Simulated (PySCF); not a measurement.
## C$_{3}$F$_{5}$O (charge −1): NMR shielding calculation

The run: NMR shielding calculation of C$_{3}$F$_{5}$O, charge −1, SMILES [O-]C(=C(F)F)C(F)(F)F. Method and program: GIAO PBE0/pcSseg-1 NMR shielding, non-relativistic, gas phase (PySCF 2.14.0).

The geometry comes from this level: GFN2-xTB, MD frame at 250 fs, 200 K. It belongs to a series of runs on one base structure; here: MD frame at 250 fs, 200 K. Figures and captions count atoms from 1; the log counts them from 0 in places.

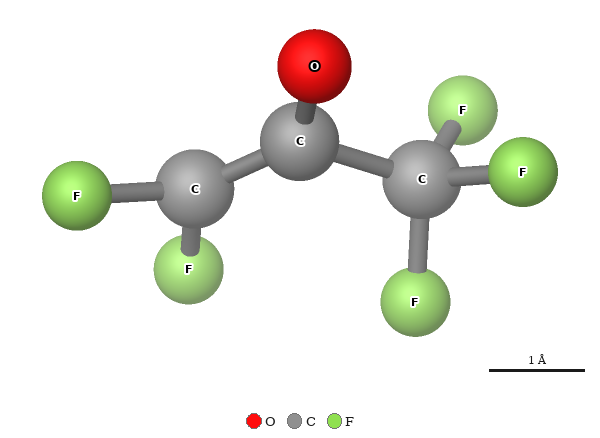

Figure 1. The structure as given in the input (ball-and-stick view, seen at a tilt).

## The input
```
{"job": {"kind": "nmr", "xc": "PBE0", "basis": "pcSseg-1", "pop": false}, "charge": -1, "multiplicity": 1}
O      0.132600    -0.981200     1.680300
C      0.191200    -0.424600     0.549000
C      1.220700    -0.203400    -0.275200
F      1.166000     0.394200    -1.545600
F      2.549700    -0.190600     0.100800
C     -1.149600     0.014800     0.014700
F     -2.051900     0.242100     0.962600
F     -1.029900     1.169400    -0.707300
F     -1.852100    -0.847300    -0.844000
```

The first line tells a small driver script what to run in PySCF; the rest is the geometry in Å.

Machine: 1 CPU thread, shared host.

Run as:
```bash
OMP_NUM_THREADS=1 python <driver script> task.json out
```

## The program's output
```
coarse grid: 9776 points
cycle   1  E = -687.5862465436  dE =  1.519e+00  |g| = 1.383e+00  |ddm| = 2.875e+00
cycle   2  E = -685.7003310730  dE =  1.886e+00  |g| = 3.270e+00  |ddm| = 5.037e+00
cycle   3  E = -687.8669905217  dE = -2.167e+00  |g| = 5.950e-01  |ddm| = 4.494e+00
cycle   4  E = -687.9219308938  dE = -5.494e-02  |g| = 2.493e-01  |ddm| = 7.924e-01
cycle   5  E = -687.9322484781  dE = -1.032e-02  |g| = 6.303e-02  |ddm| = 2.257e-01
cycle   6  E = -687.9329567165  dE = -7.082e-04  |g| = 2.726e-02  |ddm| = 5.974e-02
cycle   7  E = -687.9331315565  dE = -1.748e-04  |g| = 6.891e-03  |ddm| = 2.346e-02
cycle   8  E = -687.9331405287  dE = -8.972e-06  |g| = 1.902e-03  |ddm| = 8.202e-03
final grid: 102856 points
cycle   9  E = -688.0290694401  dE = -2.632e-05  |g| = 1.420e-02  |ddm| = 2.170e-02
cycle  10  E = -688.0289441563  dE =  1.253e-04  |g| = 2.914e-02  |ddm| = 3.869e-02
cycle  11  E = -688.0291055080  dE = -1.614e-04  |g| = 2.942e-03  |ddm| = 2.954e-02
cycle  12  E = -688.0291071557  dE = -1.648e-06  |g| = 2.623e-04  |ddm| = 2.885e-03
cycle  13  E = -688.0291071649  dE = -9.217e-09  |g| = 9.909e-05  |ddm| = 2.834e-04
cycle  14  E = -688.0291071667  dE = -1.829e-09  |g| = 3.787e-05  |ddm| = 1.045e-04
cycle  15  E = -688.0291071670  dE = -2.979e-10  |g| = 1.096e-05  |ddm| = 3.636e-05
```

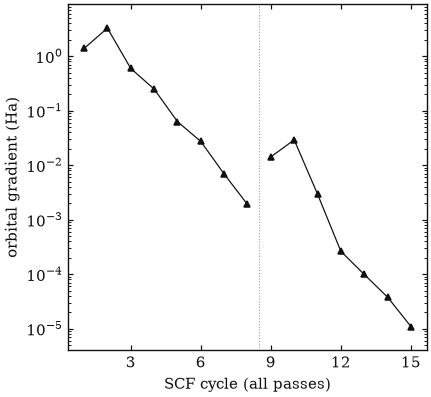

Figure 2. Convergence of the self-consistent field: orbital gradient against the SCF cycle. The dotted line marks the change from a coarse to the final integration grid. The first 8 cycles use a coarse grid, the final grid takes over at cycle 9, and the field converges after 15 cycles in all.

```
converged SCF energy = -688.0291071670

GIAO shielding tensors (ppm)
atom      isotropic    diamagn.    paramagn.     s11        s22        s33       span
  0 O      140.580     398.117    -257.537   -138.775    143.781    416.735    555.510
  1 C       56.647     244.943    -188.296     -9.664     84.576     95.029    104.693
  2 C        2.538     248.910    -246.373    -47.453      4.318     50.749     98.202
  3 F      316.757     476.828    -160.072    201.556    329.218    419.496    217.940
  4 F      318.856     472.533    -153.676    240.172    322.130    394.268    154.096
  5 C       49.722     242.370    -192.649     39.824     52.861     56.479     16.655
  6 F      261.103     470.989    -209.887    181.026    276.405    325.877    144.851
  7 F      252.866     476.403    -223.536    162.082    244.941    351.576    189.494
  8 F      233.417     474.834    -241.417    133.481    200.838    365.933    232.452
```

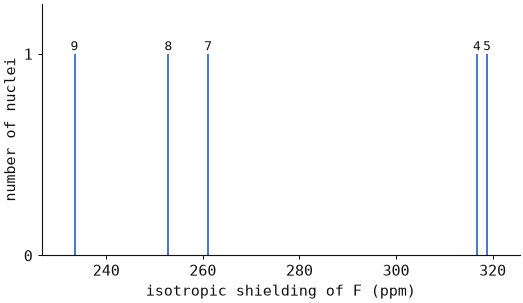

Figure 3. Isotropic shieldings of the fluorine nuclei in this fixed geometry, labelled by atom number; shielding grows to the right, so chemical shift grows to the left. The least shielded is F9 (233.4 ppm), the most shielded F5 (318.9 ppm).

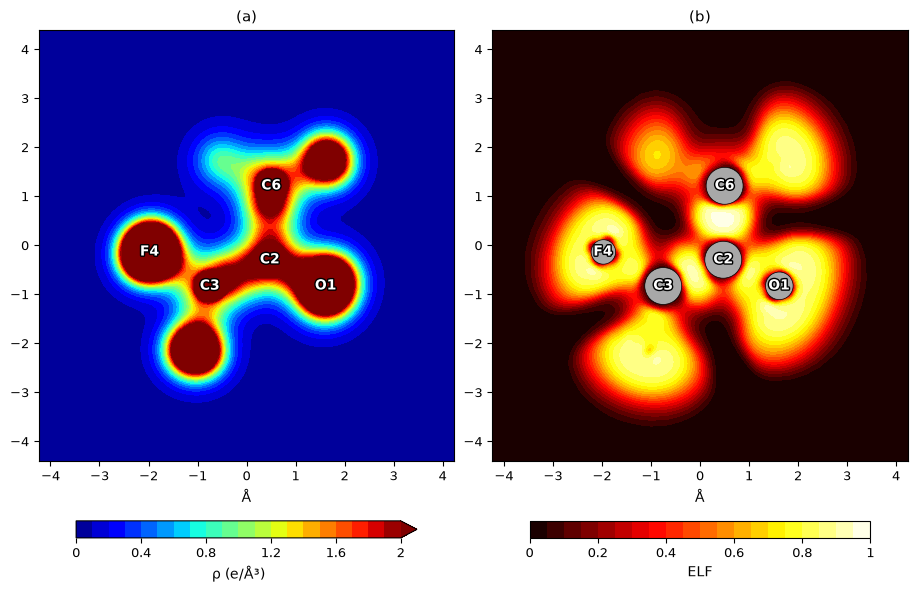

Figure 4. (a) electron density; (b) electron localisation function on the plane of atoms C2, C3 and F4. Grey discs, where drawn, cover atomic cores. The section cuts through O, C and F sites. C–C (1.34 Å): ρ is about 2.3 e/Å³ halfway; the ELF peaks at about 0.90 between the atoms (a double or triple bond). C–C (1.51 Å): ρ at the midpoint is about 1.8 e/Å³; the ELF peaks at about 1 between the atoms, which marks localised, shared-pair bonding.

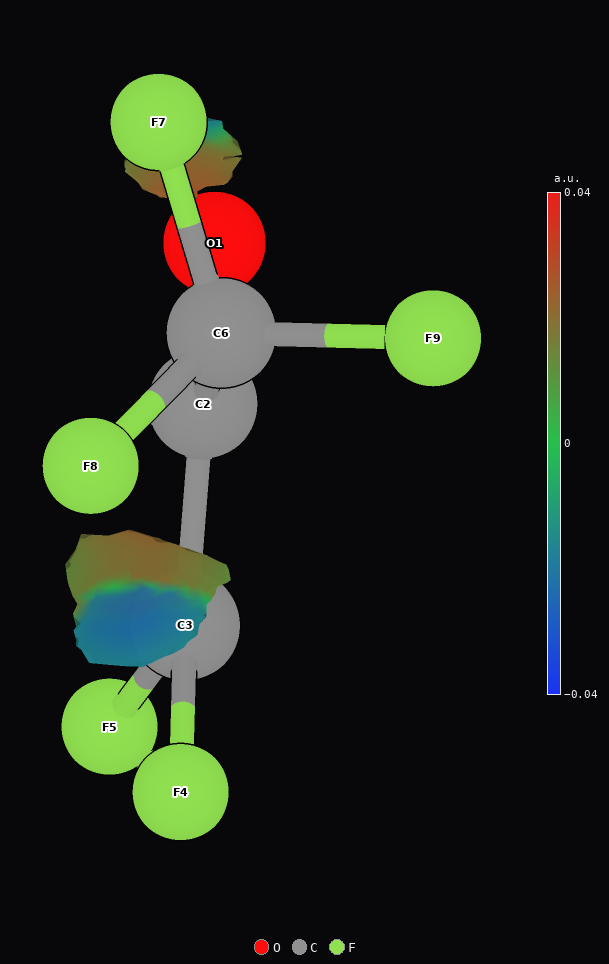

Figure 5. Non-covalent interaction (NCI) plot: the surface where the reduced density gradient is 0.5, for densities under 0.05 a.u., coloured by sign(λ₂)ρ; seen at an oblique angle.

## Results in brief

| quantity | value |
| --- | --- |
| outcome | converged |
| total energy | −688.029107 hartree |
| HOMO | −0.50 eV |
| LUMO | 5.43 eV |
| isotropic shielding, O | 140.6 ppm |
| isotropic shielding, C | 2.5 to 56.6 ppm |
| isotropic shielding, F | 233.4 to 318.9 ppm |
| wall time | 49 s |
| peak memory | 0.71 GiB |

Hardware used: one thread of Intel Xeon at 2.5 GHz. The machine was shared with other jobs.
